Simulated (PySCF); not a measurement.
# C₆H₁₆N+: runs on many settings

Aim: see how C₆H₁₆N+ (`CCCC(C)(C)[NH3+]`) answers to the choice of functional, basis, grid and SCF options, and what happens with inputs that are wrong on purpose.

Programs: PySCF 2.14.0, with density-fitted response routines of our own. Each step states its level of theory. These are calculated values for one molecule in the gas phase, unless marked as measured. Atoms count from 0, in the outputs and in this text.

### 1 The starting structure

23 atoms, charge 1, multiplicity 1; geometry from: GFN2-xTB.

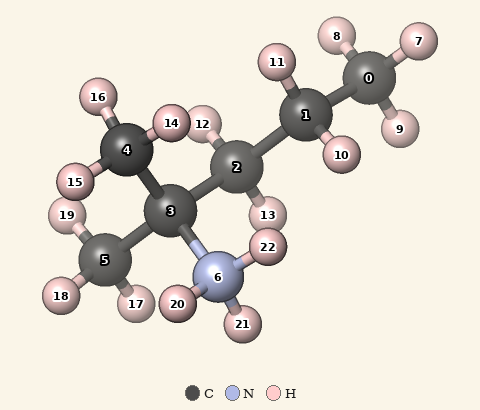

The starting geometry (carbon dark grey, nitrogen light blue, hydrogen pink), atoms numbered; sticks join atoms by distance.

### 2 Spin-spin couplings: revPBE/6-31G*

Job settings and geometry (Å):

```
{"job": {"kind": "j", "xc": "revPBE", "basis": "6-31G*", "scf": {"guess": "sap"}}, "charge": 1, "multiplicity": 1}
C      2.967118     0.205400    -0.062376
C      1.516782     0.597833    -0.323394
C      0.573397    -0.489570     0.198061
C     -0.923023    -0.203602     0.050783
C     -1.334982     0.151028    -1.369177
C     -1.753200    -1.356598     0.595720
N     -1.236562     1.011707     0.917739
H      3.638486     0.978345    -0.423963
H      3.209072    -0.722434    -0.573055
H      3.144745     0.068220     1.001368
H      1.328865     1.557926     0.169441
H      1.378317     0.733784    -1.395686
H      0.790979    -1.413048    -0.338952
H      0.798365    -0.678316     1.250933
H     -0.881936     1.080853    -1.702237
H     -2.415819     0.238408    -1.451014
H     -1.017741    -0.633350    -2.049470
H     -1.464835    -1.609919     1.613349
H     -2.815754    -1.125598     0.576335
H     -1.601006    -2.239948    -0.016822
H     -2.210060     1.307428     0.780895
H     -1.090466     0.788071     1.909392
H     -0.605495     1.780365     0.652210
```

With the program's defaults for keys left out, this is: revPBE/6-31G* indirect spin-spin coupling, non-relativistic, gas phase.

Command:

```bash
> OMP_NUM_THREADS=1 python probes_run.py task.json out
```

One launch serves the whole session: the jobs run in the order shown.

Standard output:

```text
final grid: 164192 points
cycle   1  E = -274.1034062950  dE =  1.440e+01  |g| = 6.569e+00  |ddm| = 3.888e+01
cycle   2  E = -234.0452141943  dE =  4.006e+01  |g| = 1.296e+01  |ddm| = 4.080e+01
cycle   3  E = -287.4548423400  dE = -5.341e+01  |g| = 4.349e+00  |ddm| = 1.426e+01
cycle   4  E = -291.0816842973  dE = -3.627e+00  |g| = 2.531e+00  |ddm| = 4.376e+00
cycle   5  E = -292.6113496938  dE = -1.530e+00  |g| = 5.388e-01  |ddm| = 2.462e+00
cycle   6  E = -292.6466951485  dE = -3.535e-02  |g| = 4.501e-01  |ddm| = 8.941e-01
cycle   7  E = -292.6917550008  dE = -4.506e-02  |g| = 6.626e-02  |ddm| = 3.806e-01
cycle   8  E = -292.6927437335  dE = -9.887e-04  |g| = 1.564e-02  |ddm| = 7.288e-02
cycle   9  E = -292.6927986680  dE = -5.493e-05  |g| = 6.258e-03  |ddm| = 2.227e-02
cycle  10  E = -292.6928078376  dE = -9.170e-06  |g| = 1.619e-03  |ddm| = 6.941e-03
cycle  11  E = -292.6928084911  dE = -6.535e-07  |g| = 3.282e-04  |ddm| = 2.000e-03
cycle  12  E = -292.6928085155  dE = -2.437e-08  |g| = 1.404e-04  |ddm| = 5.372e-04
cycle  13  E = -292.6928085195  dE = -3.965e-09  |g| = 6.013e-05  |ddm| = 1.717e-04
cycle  14  E = -292.6928085204  dE = -9.517e-10  |g| = 2.842e-06  |ddm| = 7.092e-05
converged SCF energy = -292.6928085204

Indirect spin-spin couplings (Hz)
  i      j    bonds     total        FC       PSO       DSO        SD
  0 C    1 C    1     43.348    43.375    -0.209     0.181         -
  0 C    2 C    2      0.400     0.515    -0.140     0.024         -
  0 C    3 C    3      5.239     5.250     0.029    -0.040         -
  0 C    5 C    4     -0.160    -0.157     0.040    -0.043         -
  0 C    7 H    1    141.963   140.471     0.850     0.641         -
  0 C    8 H    1    142.098   140.578     0.843     0.677         -
  0 C    9 H    1    139.714   138.151     0.881     0.682         -
  0 C   10 H    2     -4.028    -4.056     0.166    -0.138         -
  0 C   11 H    2     -3.893    -3.894     0.160    -0.159         -
  0 C   12 H    3      1.688     1.661    -0.032     0.059         -
  0 C   13 H    3      2.297     2.253    -0.051     0.095         -
  0 C   15 H    5     -0.155    -0.074     0.178    -0.259         -
  0 C   18 H    5      0.189     0.260     0.165    -0.237         -
  1 C    2 C    1     43.958    44.203    -0.483     0.238         -
  1 C    3 C    2     -0.586    -0.583    -0.054     0.050         -
  1 C    4 C    3      1.490     1.504    -0.045     0.032         -
  1 C    5 C    3      2.729     2.744     0.042    -0.056         -
  1 C    6 N    3     -0.486    -0.529     0.048    -0.012     0.007
  1 C    7 H    2     -2.198    -2.164     0.136    -0.171         -
  1 C    8 H    2     -2.444    -2.433     0.145    -0.156         -
  1 C    9 H    2     -3.332    -3.297     0.123    -0.159         -
  1 C   10 H    1    134.750   132.819     0.907     1.024         -
  1 C   11 H    1    147.358   145.810     0.574     0.975         -
  1 C   12 H    2     -3.505    -3.558     0.068    -0.016         -
  1 C   13 H    2     -2.612    -2.657     0.068    -0.022         -
  1 C   14 H    4      0.516     0.362    -0.169     0.323         -
  1 C   15 H    4      0.515     0.603     0.180    -0.268         -
  1 C   18 H    4      1.943     2.051     0.188    -0.296         -
  1 C   22 H    4     -0.212    -0.423    -0.253     0.465         -
  2 C    3 C    1     48.288    48.809    -0.818     0.297         -
  2 C    4 C    2      0.165     0.236    -0.098     0.027         -
  2 C    5 C    2      0.787     0.904    -0.149     0.031         -
  2 C    6 N    2     -0.747    -0.840     0.078    -0.017     0.032
  2 C    7 H    3     11.355    11.495     0.240    -0.380         -
  2 C    8 H    3      2.284     2.242    -0.051     0.093         -
  2 C    9 H    3      2.519     2.475    -0.052     0.096         -
  2 C   10 H    2     -1.548    -1.541     0.023    -0.031         -
  2 C   11 H    2     -2.128    -2.115     0.010    -0.023         -
  2 C   12 H    1    151.866   150.395     0.388     1.082         -
  2 C   13 H    1    143.620   141.960     0.553     1.107         -
  2 C   14 H    3      0.759     0.752    -0.027     0.034         -
  2 C   15 H    3      5.715     5.867     0.242    -0.394         -
  2 C   16 H    3      1.727     1.675    -0.076     0.129         -
  2 C   17 H    3      2.243     2.192    -0.085     0.136         -
  2 C   18 H    3      6.535     6.697     0.231    -0.393         -
  2 C   19 H    3      1.012     0.990    -0.054     0.076         -
  2 C   20 H    3      5.350     5.535     0.325    -0.510         -
  2 C   21 H    3      0.599     0.555    -0.040     0.083         -
  2 C   22 H    3      1.092     1.043    -0.129     0.177         -
  3 C    4 C    1     47.239    47.751    -0.775     0.264         -
  3 C    5 C    1     47.267    47.753    -0.744     0.258         -
  3 C    6 N    1     -4.025    -3.181    -0.080    -0.112    -0.652
  3 C    7 H    4      1.585     1.663     0.148    -0.226         -
  3 C    8 H    4     -0.316    -0.270     0.087    -0.133         -
  3 C    9 H    4     -0.329    -0.289     0.091    -0.130         -
  3 C   10 H    3      1.757     1.730    -0.098     0.126         -
  3 C   11 H    3      0.910     0.933    -0.144     0.122         -
  3 C   12 H    2      1.975     1.840    -0.014     0.150         -
  3 C   13 H    2     -2.784    -2.735    -0.163     0.114         -
  3 C   14 H    2     -3.292    -3.209    -0.107     0.024         -
  3 C   15 H    2     -2.862    -2.736    -0.138     0.012         -
  3 C   16 H    2      1.084     1.011     0.010     0.063         -
  3 C   17 H    2     -2.814    -2.698    -0.121     0.004         -
  3 C   18 H    2     -3.059    -2.951    -0.107    -0.001         -
  3 C   19 H    2      1.116     1.036     0.032     0.048         -
  3 C   20 H    2     -0.473    -0.615     0.248    -0.107         -
  3 C   21 H    2     -0.466    -0.613     0.239    -0.093         -
  3 C   22 H    2     -0.469    -0.645     0.211    -0.034         -
  4 C    5 C    2      0.318     0.437    -0.131     0.011         -
  4 C    6 N    2     -1.035    -1.164     0.105    -0.010     0.034
  4 C    9 H    5      0.219     0.284     0.144    -0.210         -
  4 C   11 H    4      0.537     0.394    -0.175     0.318         -
  4 C   12 H    3      0.971     0.929     0.004     0.037         -
  4 C   13 H    3      4.927     5.082     0.265    -0.420         -
  4 C   14 H    1    138.906   137.269     0.790     0.847         -
  4 C   15 H    1    140.589   138.974     0.799     0.815         -
  4 C   16 H    1    146.768   145.314     0.642     0.812         -
  4 C   17 H    3      6.988     7.167     0.265    -0.444         -
  4 C   18 H    3      2.060     2.057    -0.031     0.034         -
  4 C   19 H    3      1.367     1.359    -0.030     0.039         -
  4 C   20 H    3      1.093     1.041    -0.056     0.108         -
  4 C   21 H    3      5.951     6.155     0.351    -0.555         -
  4 C   22 H    3      0.498     0.484    -0.015     0.029         -
  5 C    6 N    2     -0.751    -0.890     0.113    -0.009     0.035
  5 C    7 H    5      0.284     0.349     0.161    -0.227         -
  5 C   10 H    4     -0.195    -0.117     0.168    -0.246         -
  5 C   11 H    4     -0.289    -0.225     0.168    -0.232         -
  5 C   12 H    3      1.723     1.683    -0.066     0.107         -
  5 C   13 H    3      2.000     1.965    -0.065     0.100         -
  5 C   14 H    3      7.171     7.343     0.264    -0.436         -
  5 C   15 H    3      3.157     3.123    -0.055     0.089         -
  5 C   16 H    3      0.690     0.706     0.002    -0.019         -
  5 C   17 H    1    139.996   138.396     0.795     0.804         -
  5 C   18 H    1    138.839   137.218     0.819     0.802         -
  5 C   19 H    1    147.484   146.062     0.639     0.784         -
  5 C   20 H    3      0.490     0.502    -0.004    -0.008         -
  5 C   21 H    3      1.138     1.102    -0.061     0.097         -
  5 C   22 H    3      5.852     6.069     0.328    -0.546         -
  6 N    8 H    5     -0.475    -0.508    -0.058     0.085     0.006
  6 N   10 H    4     -0.542    -0.510     0.083    -0.127     0.012
  6 N   12 H    3     -4.808    -4.846    -0.120     0.170    -0.012
  6 N   13 H    3     -1.288    -1.258    -0.004    -0.050     0.025
  6 N   14 H    3     -1.756    -1.755     0.013    -0.045     0.031
  6 N   15 H    3     -0.650    -0.659    -0.006    -0.003     0.019
  6 N   16 H    3     -6.941    -6.980    -0.129     0.178    -0.010
  6 N   17 H    3     -1.096    -1.111     0.008    -0.014     0.021
  6 N   18 H    3     -1.363    -1.380     0.014    -0.026     0.028
  6 N   19 H    3     -7.128    -7.178    -0.119     0.180    -0.011
  6 N   20 H    1    -73.063   -71.330    -1.373    -0.324    -0.036
  6 N   21 H    1    -72.056   -70.325    -1.371    -0.329    -0.031
  6 N   22 H    1    -71.676   -70.000    -1.304    -0.340    -0.031
  7 H    8 H    2    -16.644   -15.472     1.458    -2.630         -
  7 H    9 H    2    -16.337   -15.170     1.457    -2.624         -
  7 H   10 H    3      2.821     3.103    -0.030    -0.251         -
  7 H   11 H    3      2.530     2.857     0.034    -0.361         -
  7 H   12 H    4     -0.726    -0.140     0.824    -1.410         -
  7 H   13 H    4     -0.712    -0.125     0.813    -1.400         -
  7 H   15 H    6     -0.244     0.090     0.579    -0.913         -
  7 H   16 H    6     -0.191     0.025     0.347    -0.563         -
  7 H   17 H    6     -0.251     0.023     0.501    -0.776         -
  7 H   19 H    6     -0.264     0.015     0.506    -0.784         -
  7 H   20 H    6     -0.301     0.064     0.644    -1.010         -
  7 H   21 H    6     -0.267     0.003     0.423    -0.692         -
  8 H    9 H    2    -15.628   -14.506     1.412    -2.534         -
  8 H   10 H    3     10.322    11.466     1.581    -2.725         -
  8 H   11 H    3      3.029     3.338     0.024    -0.332         -
  8 H   12 H    4      0.259    -0.214    -1.073     1.546         -
  8 H   13 H    4     -0.368    -0.152     0.016    -0.231         -
  8 H   15 H    6     -0.316     0.002     0.555    -0.872         -
  8 H   18 H    6     -0.304    -0.017     0.534    -0.820         -
  8 H   20 H    6     -0.220     0.192     0.765    -1.177         -
  8 H   21 H    6     -0.315    -0.029     0.496    -0.782         -
  8 H   22 H    6     -0.335    -0.076     0.491    -0.750         -
  9 H   10 H    3      2.714     3.024     0.036    -0.346         -
  9 H   11 H    3     11.036    12.192     1.603    -2.759         -
  9 H   12 H    4     -0.444    -0.170     0.125    -0.399         -
  9 H   13 H    4      0.286    -0.244    -1.166     1.696         -
  9 H   14 H    6     -0.220     0.041     0.494    -0.755         -
  9 H   16 H    6     -0.245     0.036     0.499    -0.780         -
  9 H   18 H    6     -0.273     0.006     0.519    -0.797         -
  9 H   19 H    6     -0.162     0.003     0.309    -0.474         -
  9 H   20 H    6     -0.351     0.010     0.651    -1.013         -
 10 H   11 H    2    -13.335   -12.594     1.026    -1.767         -
 10 H   12 H    3     10.933    11.986     1.495    -2.549         -
 10 H   13 H    3      2.185     2.426    -0.039    -0.202         -
 10 H   14 H    5      0.356     0.042    -0.729     1.042         -
 10 H   15 H    5     -0.391    -0.003     0.583    -0.971         -
 10 H   16 H    5     -0.309     0.085     0.515    -0.909         -
 10 H   17 H    5     -0.245     0.015     0.430    -0.689         -
 10 H   18 H    5     -0.514    -0.145     0.682    -1.051         -
 10 H   19 H    5     -0.408     0.008     0.747    -1.163         -
 10 H   20 H    5     -0.500    -0.139     0.601    -0.962         -
 10 H   22 H    5      1.509    -0.131    -2.600     4.240         -
 11 H   12 H    3      3.437     3.594    -0.200     0.043         -
 11 H   13 H    3     10.819    11.874     1.499    -2.554         -
 11 H   14 H    5      0.584    -0.378    -1.705     2.667         -
 11 H   15 H    5     -0.343    -0.013     0.524    -0.853         -
 11 H   16 H    5      0.389     0.012    -0.846     1.222         -
 11 H   17 H    5     -0.370     0.033     0.734    -1.137         -
 11 H   18 H    5     -0.519    -0.147     0.688    -1.059         -
 11 H   19 H    5     -0.189     0.022     0.335    -0.546         -
 11 H   20 H    5     -0.379     0.048     0.670    -1.097         -
 11 H   21 H    5     -0.492     0.036     0.833    -1.361         -
 11 H   22 H    5      0.203     0.034    -0.487     0.656         -
 12 H   13 H    2    -17.830   -17.193     0.818    -1.454         -
 12 H   14 H    4     -0.449    -0.079     0.349    -0.720         -
 12 H   15 H    4     -0.693    -0.158     0.809    -1.343         -
 12 H   16 H    4      0.458     0.012    -1.045     1.491         -
 12 H   17 H    4     -0.319    -0.163    -0.075    -0.081         -
 12 H   18 H    4     -0.272     0.304     0.877    -1.454         -
 12 H   19 H    4      0.583     0.116    -1.096     1.564         -
 12 H   20 H    4      1.995     2.726     1.357    -2.088         -
 12 H   21 H    4     -0.952    -0.372     0.923    -1.503         -
 12 H   22 H    4     -0.732    -0.079     1.025    -1.679         -
 13 H   14 H    4     -0.990    -0.389     0.937    -1.538         -
 13 H   15 H    4      1.892     2.537     1.136    -1.782         -
 13 H   16 H    4     -0.255     0.315     0.907    -1.477         -
 13 H   17 H    4      0.355    -0.207    -1.232     1.794         -
 13 H   18 H    4     -0.687    -0.137     0.826    -1.376         -
 13 H   19 H    4     -0.406    -0.137     0.150    -0.419         -
 13 H   20 H    4     -0.814    -0.121     1.212    -1.905         -
 13 H   21 H    4      0.452    -0.112    -1.301     1.866         -
 13 H   22 H    4     -0.342    -0.141    -0.090    -0.110         -
 14 H   15 H    2    -14.565   -13.567     1.222    -2.220         -
 14 H   16 H    2    -18.296   -17.326     1.126    -2.096         -
 14 H   17 H    4      3.635     4.319     1.173    -1.857         -
 14 H   18 H    4     -0.742    -0.169     0.834    -1.407         -
 14 H   19 H    4     -0.228     0.401     0.951    -1.580         -
 14 H   20 H    4     -0.282    -0.123    -0.171     0.013         -
 14 H   21 H    4     -0.611     0.138     1.255    -2.005         -
 14 H   22 H    4      0.352    -0.150    -1.295     1.797         -
 15 H   16 H    2    -18.204   -17.203     1.172    -2.174         -
 15 H   17 H    4     -0.402     0.212     0.931    -1.545         -
 15 H   18 H    4      0.244    -0.241    -1.096     1.581         -
 15 H   19 H    4     -0.380    -0.172    -0.023    -0.185         -
 15 H   20 H    4      0.439    -0.042    -1.160     1.641         -
 15 H   21 H    4     -0.997    -0.302     1.130    -1.826         -
 15 H   22 H    4     -0.584    -0.111     0.467    -0.940         -
 16 H   17 H    4     -0.661    -0.052     0.909    -1.519         -
 16 H   18 H    4     -0.514    -0.132     0.325    -0.707         -
 16 H   19 H    4      0.501     0.188    -0.845     1.158         -
 16 H   20 H    4     -0.995    -0.336     1.027    -1.686         -
 16 H   21 H    4      3.038     3.797     1.389    -2.147         -
 16 H   22 H    4     -1.003    -0.392     0.899    -1.511         -
 17 H   18 H    2    -14.343   -13.309     1.284    -2.319         -
 17 H   19 H    2    -18.242   -17.238     1.203    -2.207         -
 17 H   20 H    4     -0.575    -0.128     0.421    -0.868         -
 17 H   21 H    4      0.472    -0.060    -1.256     1.788         -
 17 H   22 H    4     -0.841    -0.154     1.106    -1.794         -
 18 H   19 H    2    -18.328   -17.322     1.208    -2.215         -
 18 H   20 H    4      0.330    -0.090    -1.087     1.507         -
 18 H   21 H    4     -0.356    -0.106     0.013    -0.263         -
 18 H   22 H    4     -0.741    -0.000     1.240    -1.981         -
 19 H   20 H    4     -1.067    -0.418     0.987    -1.637         -
 19 H   21 H    4     -0.994    -0.344     0.998    -1.648         -
 19 H   22 H    4      3.020     3.770     1.366    -2.116         -
 20 H   21 H    2    -12.303   -10.800     2.484    -3.987         -
 20 H   22 H    2    -12.067   -10.592     2.436    -3.912         -
 21 H   22 H    2    -12.465   -11.008     2.348    -3.804         -
```

Wall time 54 s (1 thread of Arm Neoverse N1, shared host); peak memory 0.48 GiB.

This basis has no tight s functions, so the Fermi-contact terms are rough.

A choice of the couplings up to four bonds, sorted by the number of bonds, with means over like pairs; isotopes 13C, 1H, 15N:

| pair | bonds | J (Hz) | Fermi contact (Hz) | dihedral (°) |
| --- | --- | --- | --- | --- |
| C2–H12 | 1 | 147.7 | 146.2 | – |
| C4–H14 | 1 | 142.1 | 140.5 | – |
| C0–H7 | 1 | 141.3 | 139.7 | – |
| C1–H10 | 1 | 141.1 | 139.3 | – |
| N6–H20 | 1 | -72.3 | -70.6 | – |
| C2–C3 | 1 | 48.3 | 48.8 | – |
| C3–C4 | 1 | 47.3 | 47.8 | – |
| C1–C2 | 1 | 44.0 | 44.2 | – |
| C0–C1 | 1 | 43.3 | 43.4 | – |
| H12–H13 | 2 | -17.8 | -17.2 | – |
| H14–H15 | 2 | -17.0 | -16.0 | – |
| H7–H8 | 2 | -16.2 | -15.0 | – |
| H10–H11 | 2 | -13.3 | -12.6 | – |
| H20–H21 | 2 | -12.3 | -10.8 | – |
| C0–H10 | 2 | -4.0 | -4.0 | – |
| C1–H12 | 2 | -3.1 | -3.1 | – |
| C1–H7 | 2 | -2.7 | -2.6 | – |
| C2–H10 | 2 | -1.8 | -1.8 | – |
| H10–H12 | 3 | 10.9 | 11.9 | 179 |
| H7–H10 | 3 | 5.4 | 6.0 | – |
| C2–H7 | 3 | 5.4 | 5.4 | – |
| C0–C3 | 3 | 5.2 | 5.2 | 178 |
| C4–H17 | 3 | 3.6 | 3.6 | – |
| N6–H14 | 3 | -3.2 | -3.2 | – |
| N6–H12 | 3 | -3.0 | -3.1 | – |
| C2–H14 | 3 | 3.0 | 3.0 | – |
| H10–H13 | 3 | 2.8 | 3.0 | -66 |

Where two rows join the same classes of atoms, they are the two kinds of pair (J and J′ of an AA′XX′ pattern), each a mean over its own pairs alone.

The spin-dipole term was solved for some atoms only; pairs without it lack that part.

Quadrupole couplings from the field gradients of the same density:

```csv
atom,isotope,eQq/h (MHz),η
N6,14N,-0.414,0.25
```

[end of part 1 of 3]
